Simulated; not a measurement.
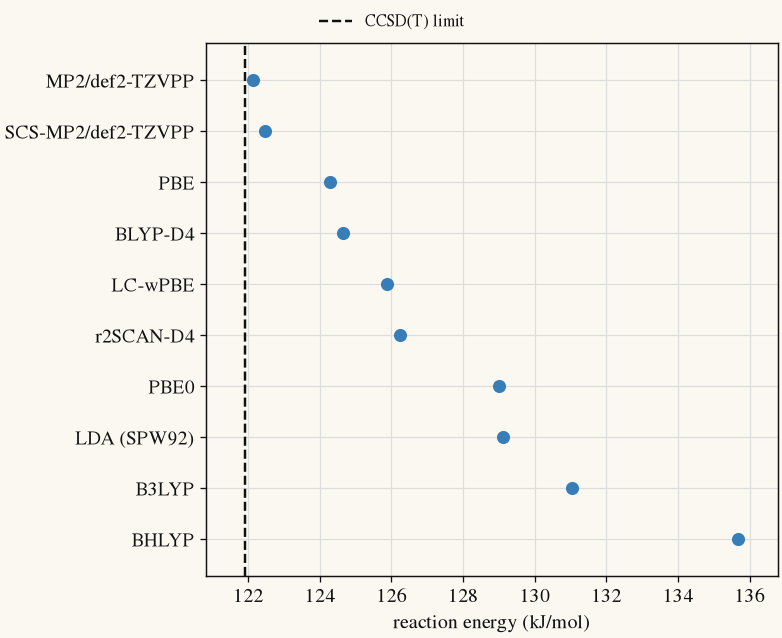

Electronic reaction energy of CH₅InOS₂ (C[O][In]([SH])[SH]) + C₃H₁₀BN (CC(C)BN) → CH₆InNOS (C[O][In]([NH2])[SH]) + C₃H₉BS (CC(C)BS) (SMILES in brackets) at several levels (functionals in def2-TZVPP unless a basis is named), isolated molecules at PBE0-D4 triple-zeta geometries, minima by their frequencies, no zero-point or thermal terms. The line is frozen-core CCSD(T) at the basis limit (MP2 extrapolated from triple and quadruple zeta, plus CCSD(T) less MP2 in a smaller set). No dispersion term is added to PBE, LC-wPBE, PBE0, B3LYP and BHLYP. The distance of MP2/def2-TZVPP and SCS-MP2/def2-TZVPP to the limit includes basis error. Core potentials past Kr.

> Which level comes closest to the line (CCSD(T) limit), and which misses most?

Closest MP2/def2-TZVPP (122.1 kJ/mol), against 121.9 kJ/mol; farthest BHLYP (135.7 kJ/mol).

> Give the values.

```
             level  kJ/mol  less CCSD(T) limit
    MP2/def2-TZVPP   122.1                 0.2
SCS-MP2/def2-TZVPP   122.5                 0.6
               PBE   124.3                 2.4
           BLYP-D4   124.6                 2.7
           LC-wPBE   125.9                 4.0
         r2SCAN-D4   126.2                 4.3
              PBE0   129.0                 7.1
       LDA (SPW92)   129.1                 7.2
             B3LYP   131.0                 9.1
             BHLYP   135.7                13.8
     CCSD(T) limit   121.9                 0.0
```

Note: outer-core shells are correlated without core-valence functions, which makes the correlated values less sure; spin-orbit coupling is left out, and with In it can shift these values; one conformer of each flexible molecule.
